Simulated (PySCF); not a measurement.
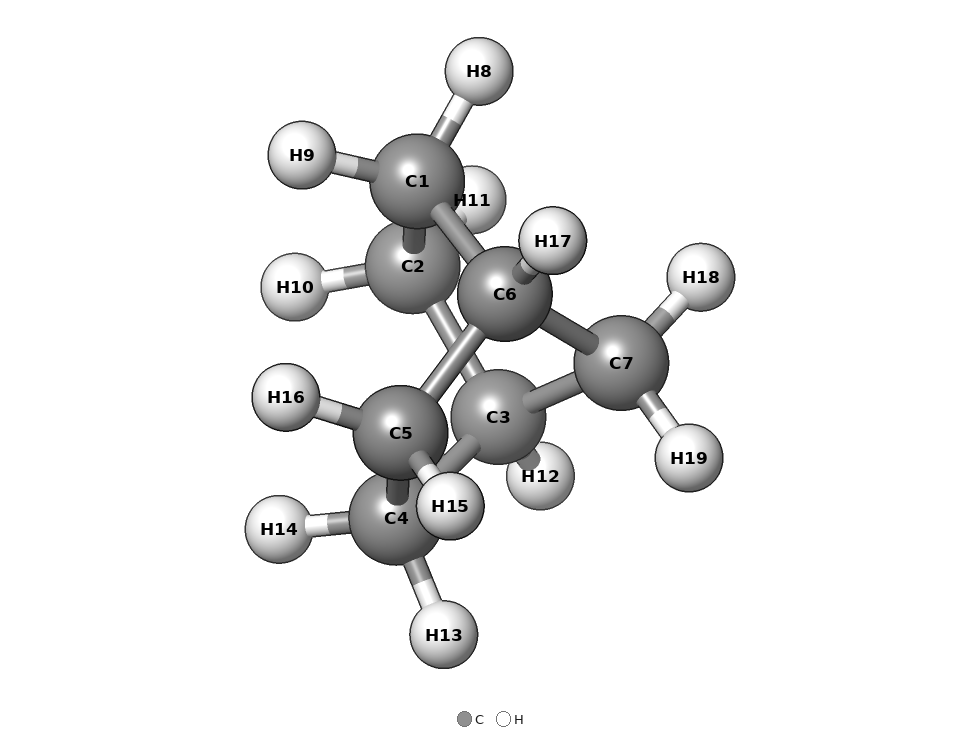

The geometry was computed by an optimisation with PBE0-D3(BJ)/def2-SVP. No frequency run is at hand to confirm it as a minimum.

Estimate the angles C2–C1–C6, C2–C1–H8, C2–C1–H9, C6–C1–H8, C6–C1–H9, C2–C3–C4, C2–C3–C7, C2–C3–H12, C7–C3–H12, C3–C7–C6, C3–C7–H18.

| angle | degrees |
| --- | --- |
| C2–C1–C6 | 103.1 |
| C2–C1–H8 | 111.2 |
| C2–C1–H9 | 113.0 |
| C6–C1–H8 | 110.7 |
| C6–C1–H9 | 111.9 |
| C2–C3–C4 | 108.4 |
| C2–C3–C7 | 101.5 |
| C2–C3–H12 | 113.9 |
| C7–C3–H12 | 116.3 |
| C3–C7–C6 | 94.3 |
| C3–C7–H18 | 113.3 |

The PBE0-D3(BJ)/def2-SVP geometry optimisation behind this (19 atoms in its input) took 32 s on one thread (processor not recorded).
